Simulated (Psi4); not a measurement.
**Run report: CH₃F₂Ga, energy and gradient calculation**

System: CH₃F₂Ga.
Method: PBE0/def2-SVP, RKS (Psi4 1.11).

The geometry comes from this level: PBE0-D4/def2-TZVP.

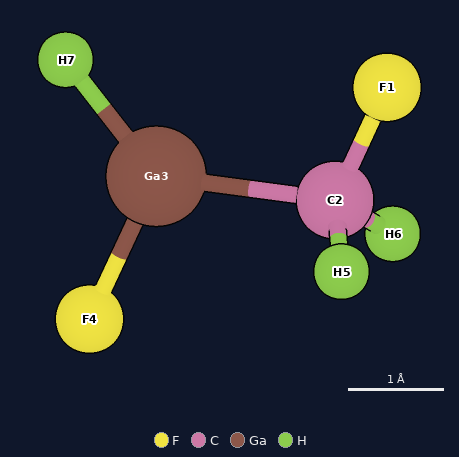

Figure 1. The input geometry (ball-and-stick view, seen at a tilt; atoms are numbered from 1 in the order of the input). Sticks mark near contacts.

## Input file (ch3f2ga.inp)
```
memory 1600 mb

molecule mol {
  0 1
  F      0.512900     1.851500     0.293100
  C     -0.284200     0.728200     0.470600
  Ga     0.394400    -0.807000    -0.579600
  F     -0.614100    -2.237100    -0.358800
  H     -1.307500     0.976400     0.170700
  H     -0.307900     0.483100     1.537500
  H      1.606500    -0.995100    -1.533500
  symmetry c1
}

set basis def2-SVP
set scf_type df
set guess sap

energy_value, wavefunction = gradient('pbe0', return_wfn=True)
print_variables()
```

Hardware: 1 thread of Intel Xeon @ 2.50GHz (Skylake/Cascade Lake), 16 GiB of memory available, shared host.

Launched with:
```bash
psi4 -i ch3f2ga.inp -o ch3f2ga.out -n 1
```

## Output
```
Psi4 1.11 release

gradient() will perform analytic gradient computation.

   => Loading Basis Set <=

    Name: DEF2-SVP
    Role: ORBITAL
    Keyword: BASIS

         ---------------------------------------------------------
                                   SCF
                              RKS Reference
                        1 Threads,   1525 MiB Core
         ---------------------------------------------------------

  ==> Geometry <==

    Molecular point group: c1
    Full point group: C1

    Geometry (in Angstrom), charge = 0, multiplicity = 1:

       Center              X                  Y                   Z               Mass
    ------------   -----------------  -----------------  -----------------  -----------------
         F            0.333785768036     2.292206149163     0.583181122297    18.998403162730
         C           -0.463314231964     1.168906149163     0.760681122297    12.000000000000
         GA           0.215285768036    -0.366293850837    -0.289518877703    68.925573500000
         F           -0.793214231964    -1.796393850837    -0.068718877703    18.998403162730
         H           -1.486614231964     1.417106149163     0.460781122297     1.007825032230
         H           -0.487014231964     0.923806149163     1.827581122297     1.007825032230
         H            1.427385768036    -0.554393850837    -1.243418877703     1.007825032230

  Running in c1 symmetry.

  Rotational constants: A =      0.51995  B =      0.08109  C =      0.07108 [cm^-1]
  Rotational constants: A =  15587.73016  B =   2431.05592  C =   2130.86227 [MHz]
  Nuclear repulsion =  267.172321623653545

  Charge       = 0
  Multiplicity = 1
  Electrons    = 58
  Nalpha       = 29
  Nbeta        = 29

  ==> Algorithm <==

  SCF Algorithm Type is DF.
  DIIS enabled.
  MOM disabled.
  Fractional occupation disabled.
  Guess Type is SAP.
  Energy threshold   = 1.00e-08
  Density threshold  = 1.00e-08
  Integral threshold = 1.00e-12

  ==> Primary Basis <==

  Basis Set: DEF2-SVP
    Blend: DEF2-SVP
    Number of shells: 39
    Number of basis functions: 89
    Number of Cartesian functions: 95
    Spherical Harmonics?: true
    Max angular momentum: 2

  ==> DFT Potential <==

   => LibXC <=

    Version 7.1.2

   => Composite Functional: PBE0 <=

    PBE0 Hyb-GGA Exchange-Correlation Functional

    Deriv               =              1
    GGA                 =           TRUE
    Meta                =          FALSE

    Exchange Hybrid     =           TRUE
    MP2 Hybrid          =          FALSE

   => Exchange Functionals <=

    0.7500   Perdew, Burke & Ernzerhof

   => Exact (HF) Exchange <=

    0.2500               HF

   => Correlation Functionals <=

    1.0000   Perdew, Burke & Ernzerhof

   => LibXC Density Thresholds  <==

    XC_HYB_GGA_XC_PBEH:  1.00E-15

   => Molecular Quadrature <=

    Radial Scheme          =       TREUTLER
    Pruning Scheme         =           NONE
    Nuclear Scheme         =       TREUTLER

    Blocking Scheme        =         OCTREE
    BS radius alpha        =              1
    Pruning alpha          =              1
    Radial Points          =             75
    Spherical Points       =            302
    Total Points           =         152272
    Total Blocks           =           1184
    Max Points             =            256
    Max Functions          =             87
    Weights Tolerance      =       1.00E-15

   => Loading Basis Set <=

    Name: (DEF2-SVP AUX)
    Role: JKFIT
    Keyword: DF_BASIS_SCF

  ==> Integral Setup <==

  DFHelper Memory: AOs need 0.035 GiB; user supplied 0.833 GiB.
  SCF_SUBTYPE=INCORE selected. In-core MEM_DF algorithm will be used.
  Using in-core AOs.

  ==> MemDFJK: Density-Fitted J/K Matrices <==

    J tasked:                   Yes
    K tasked:                   Yes
    wK tasked:                   No
    Memory [MiB]:               852
    Algorithm:                 Core
    Schwarz Cutoff:           1E-12
    Mask sparsity (%):       4.4944
    Fitting Condition:        1E-10

   => Auxiliary Basis Set <=

  Basis Set: (DEF2-SVP AUX)
    Blend: DEF2-UNIVERSAL-JKFIT
    Number of shells: 153
    Number of basis functions: 549
    Number of Cartesian functions: 706
    Spherical Harmonics?: true
    Max angular momentum: 5

  Cached 100.0% of DFT collocation blocks in 0.285 [GiB].

  Minimum eigenvalue in the overlap matrix is 1.3357349257E-02.
  Reciprocal condition number of the overlap matrix is 2.7305246544E-03.
    Using symmetric orthogonalization.

  ==> Pre-Iterations <==

  ==> SAP guess <==

   => Molecular Quadrature <=

    Radial Scheme          =       TREUTLER
    Pruning Scheme         =           NONE
    Nuclear Scheme         =       TREUTLER

    Blocking Scheme        =         OCTREE
    BS radius alpha        =              1
    Pruning alpha          =              1
    Radial Points          =             75
    Spherical Points       =            302
    Total Points           =         152273
    Total Blocks           =           1184
    Max Points             =            256
    Max Functions          =             87
    Weights Tolerance      =       1.00E-15

   -------------------------------------------------------
    Irrep   Nso     Nmo     Nalpha   Nbeta   Ndocc  Nsocc
   -------------------------------------------------------
     A         89      89      29      29      29       0
   -------------------------------------------------------
    Total      89      89      29      29      29       0
   -------------------------------------------------------

  ==> Iterations <==

                           Total Energy        Delta E     RMS |[F,P]|

   @DF-RKS iter   1: -2162.73767669546623   -2.16274e+03   1.43075e-02 DIIS/ADIIS
   @DF-RKS iter   2: -2162.36768066907962    3.69996e-01   1.49766e-02 DIIS/ADIIS
   @DF-RKS iter   3: -2163.52885512402054   -1.16117e+00   1.78415e-03 DIIS/ADIIS
   @DF-RKS iter   4: -2163.53765721488344   -8.80209e-03   1.18042e-03 DIIS/ADIIS
   @DF-RKS iter   5: -2163.54076714537405   -3.10993e-03   2.45618e-04 DIIS/ADIIS
   @DF-RKS iter   6: -2163.54095066274840   -1.83517e-04   9.72305e-05 DIIS
   @DF-RKS iter   7: -2163.54097325497423   -2.25922e-05   2.22005e-05 DIIS
   @DF-RKS iter   8: -2163.54097466502708   -1.41005e-06   6.52172e-06 DIIS
   @DF-RKS iter   9: -2163.54097474904529   -8.40182e-08   1.44678e-06 DIIS
   @DF-RKS iter  10: -2163.54097475516573   -6.12044e-09   1.74226e-07 DIIS
   @DF-RKS iter  11: -2163.54097475529352   -1.27784e-10   2.71216e-08 DIIS
   @DF-RKS iter  12: -2163.54097475529625   -2.72848e-12   2.65357e-09 DIIS
  Energy and wave function converged.

  ==> Post-Iterations <==

   Electrons on quadrature grid:
      Ntotal   =   58.0000067378 ; deviation = 6.738e-06

    Orbital Energies [Eh]
    ---------------------

    Doubly Occupied:

       1A   -372.888736     2A    -46.055794     3A    -40.783848
       4A    -40.779419     5A    -40.778961     6A    -24.757840
       7A    -24.715833     8A    -10.308968     9A     -5.583454
      10A     -3.859441    11A     -3.849252    12A     -3.846498
      13A     -1.203374    14A     -1.126755    15A     -0.883972
      16A     -0.881688    17A     -0.878792    18A     -0.875286
      19A     -0.871083    20A     -0.703266    21A     -0.509032
      22A     -0.503425    23A     -0.499879    24A     -0.445725
      25A     -0.396196    26A     -0.390122    27A     -0.369701
      28A     -0.363697    29A     -0.299806

    Virtual:

      30A     -0.048883    31A      0.009443    32A      0.029326
      33A      0.095791    34A      0.123002    35A      0.124891
      36A      0.139098    37A      0.225221    38A      0.281460
      39A      0.305376    40A      0.322931    41A      0.340201
      42A      0.402969    43A      0.430716    44A      0.477335
      45A      0.524317    46A      0.538770    47A      0.635667
      48A      0.657537    49A      0.678076    50A      0.716198
      51A      0.774627    52A      0.852400    53A      1.180491
      54A      1.187033    55A      1.224972    56A      1.307139
      57A      1.314428    58A      1.378079    59A      1.391839
      60A      1.538652    61A      1.573044    62A      1.627633
      63A      1.691441    64A      1.714604    65A      1.765016
      66A      1.820108    67A      1.845875    68A      1.865949
      69A      1.951101    70A      2.033830    71A      2.052483
      72A      2.060032    73A      2.127165    74A      2.158840
      75A      2.292316    76A      2.342282    77A      2.446823
      78A      2.742627    79A      2.880283    80A      3.114468
      81A      3.118674    82A      3.139644    83A      3.144044
      84A      3.162752    85A      3.212590    86A      3.325186
      87A      3.359495    88A      3.512318    89A      3.769935

    Final Occupation by Irrep:
              A
    DOCC [    29 ]
    NA   [    29 ]
    NB   [    29 ]

  @DF-RKS Final Energy: -2163.54097475529625

   => Energetics <=

    Nuclear Repulsion Energy =            267.1723216236535450
    One-Electron Energy =               -3548.3890386074826893
    Two-Electron Energy =                1194.8060681251056394
    DFT Exchange-Correlation Energy =     -77.1303258965726997
    Empirical Dispersion Energy =           0.0000000000000000
    VV10 Nonlocal Energy =                  0.0000000000000000
    Total Energy =                      -2163.5409747552957924

Computation Completed

Properties will be evaluated at   0.000000,   0.000000,   0.000000 [a0]

Properties computed using the SCF density matrix

 Multipole Moments:

 ------------------------------------------------------------------------------------
     Multipole            Electronic (a.u.)      Nuclear  (a.u.)        Total (a.u.)
 ------------------------------------------------------------------------------------

 L = 1.  Multiply by 2.5417464519 to convert [e a0] to [Debye]
 Dipole X            :          1.5436321           -1.4874515            0.0561805
 Dipole Y            :         -3.3242827            3.6040037            0.2797211
 Dipole Z            :         -2.3285982            2.3888124            0.0602142
 Magnitude           :                                                    0.2915920

 ------------------------------------------------------------------------------------

	total time  =          7 seconds =       0.12 minutes

         ------------------------------------------------------------
                                   SCF GRAD
         ------------------------------------------------------------

  ==> Geometry <==

    Molecular point group: c1
    Full point group: C1

    Geometry (in Angstrom), charge = 0, multiplicity = 1:

       Center              X                  Y                   Z               Mass
    ------------   -----------------  -----------------  -----------------  -----------------
         F            0.333785768036     2.292206149163     0.583181122297    18.998403162730
         C           -0.463314231964     1.168906149163     0.760681122297    12.000000000000
         GA           0.215285768036    -0.366293850837    -0.289518877703    68.925573500000
         F           -0.793214231964    -1.796393850837    -0.068718877703    18.998403162730
         H           -1.486614231964     1.417106149163     0.460781122297     1.007825032230
         H           -0.487014231964     0.923806149163     1.827581122297     1.007825032230
         H            1.427385768036    -0.554393850837    -1.243418877703     1.007825032230

  Nuclear repulsion =  267.172321623653545

  ==> Basis Set <==

  Basis Set: DEF2-SVP
    Blend: DEF2-SVP
    Number of shells: 39
    Number of basis functions: 89
    Number of Cartesian functions: 95
    Spherical Harmonics?: true
    Max angular momentum: 2

  ==> DFJKGrad: Density-Fitted SCF Gradients <==

    Gradient:                    1
    J tasked:                  Yes
    K tasked:                  Yes
    wK tasked:                  No
    Integrals threads:           1
    Memory [MiB]:             1144
    Schwarz Cutoff:          1E-12
    Fitting Condition:       1E-10

   => Auxiliary Basis Set <=

  Basis Set: (DEF2-SVP AUX)
    Blend: DEF2-UNIVERSAL-JKFIT
    Number of shells: 153
    Number of basis functions: 549
    Number of Cartesian functions: 706
    Spherical Harmonics?: true
    Max angular momentum: 5

  ==> DFT Potential <==

   => LibXC <=

    Version 7.1.2

   => Composite Functional: PBE0 <=

    PBE0 Hyb-GGA Exchange-Correlation Functional

    Deriv               =              1
    GGA                 =           TRUE
    Meta                =          FALSE

    Exchange Hybrid     =           TRUE
    MP2 Hybrid          =          FALSE

   => Exchange Functionals <=

    0.7500   Perdew, Burke & Ernzerhof

   => Exact (HF) Exchange <=

    0.2500               HF

   => Correlation Functionals <=

    1.0000   Perdew, Burke & Ernzerhof

   => LibXC Density Thresholds  <==

    XC_HYB_GGA_XC_PBEH:  1.00E-15

   => Molecular Quadrature <=

    Radial Scheme          =       TREUTLER
    Pruning Scheme         =           NONE
    Nuclear Scheme         =       TREUTLER

    Blocking Scheme        =         OCTREE
    BS radius alpha        =              1
    Pruning alpha          =              1
    Radial Points          =             75
    Spherical Points       =            302
    Total Points           =         152272
    Total Blocks           =           1184
    Max Points             =            256
    Max Functions          =             87
    Weights Tolerance      =       1.00E-15

  -Total Gradient:
     Atom            X                  Y                   Z
    ------   -----------------  -----------------  -----------------
       1        0.002361110218     0.004944307242     0.000061172198
       2       -0.009925991882    -0.006873502602     0.004697236108
       3        0.002257452954    -0.000434160350    -0.001797702792
       4       -0.000755563887    -0.000345063564     0.000425838209
       5        0.006247508777    -0.000023946387     0.001656283992
       6        0.000774858233     0.002663759504    -0.005767562753
       7       -0.000934334445     0.000013780002     0.000685732559

	total time  =          2 seconds =       0.03 minutes

  Variable Map:
  ----------------------------------------------------------------------------
  "CURRENT ENERGY"              =>   -2163.540974755296
  "CURRENT REFERENCE ENERGY"    =>   -2163.540974755296
  "DD SOLVATION ENERGY"         =>       0.000000000000
  "DFT FUNCTIONAL TOTAL ENERGY" =>   -2163.540974755296
  "DFT TOTAL ENERGY"            =>   -2163.540974755296
  "DFT VV10 ENERGY"             =>       0.000000000000
  "DFT XC ENERGY"               =>     -77.130325896573
  "GRID ELECTRONS ALPHA"        =>      29.000003368910
  "GRID ELECTRONS BETA"         =>      29.000003368910
  "GRID ELECTRONS TOTAL"        =>      58.000006737821
  "NUCLEAR REPULSION ENERGY"    =>     267.172321623654
  "ONE-ELECTRON ENERGY"         =>   -3548.389038607483
  "PCM POLARIZATION ENERGY"     =>       0.000000000000
  "PE ENERGY"                   =>       0.000000000000
  "SCF ITERATION ENERGY"        =>   -2163.540974755296
  "SCF ITERATIONS"              =>      12.000000000000
  "SCF TOTAL ENERGY"            =>   -2163.540974755296
  "TWO-ELECTRON ENERGY"         =>    1194.806068125106
  "XC GRID RADIAL POINTS"       =>      75.000000000000
  "XC GRID SPHERICAL POINTS"    =>     302.000000000000
  "XC GRID TOTAL POINTS"        =>  152272.000000000000

  Array Variable Map:
  ----------------------------------------------------------------------------
  "CURRENT DIPOLE"              =>       0.056180520316 ... 0.060214181451 1 by 3
  "CURRENT GRADIENT"            =>       0.002361110218 ... 0.000685732559 7 by 3
  "DFT TOTAL GRADIENT"          =>       0.002361110218 ... 0.000685732559 7 by 3
  "SCF DIPOLE"                  =>       0.056180520316 ... 0.060214181451 1 by 3
  "SCF TOTAL ENERGIES"          =>   -2162.737676695466 ... -2163.540974755296 1 by 12
  "SCF TOTAL GRADIENT"          =>       0.002361110218 ... 0.000685732559 7 by 3

    Psi4 run time: 0:00:08.55
```

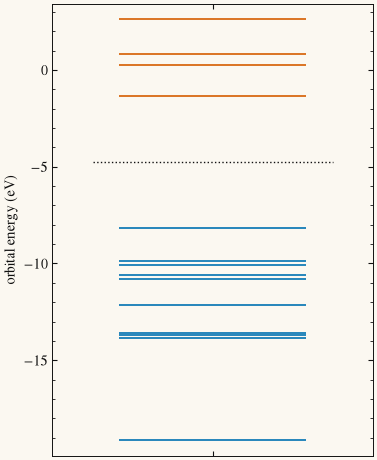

Figure 2. Orbital energies near the frontier; the dotted line parts filled from empty levels, and levels within 0.02 eV of each other stand side by side. Highest filled −8.16 eV, lowest empty −1.33 eV, 6.83 eV apart.

## Summary

```tsv
quantity	value
outcome	converged
total energy	−2163.540975 hartree
basis functions	89
largest force	0.666 eV/Å
HOMO	−8.16 eV
LUMO	−1.33 eV
dipole moment	0.74 D
wall time	9.9 s
peak memory	0.54 GiB
```
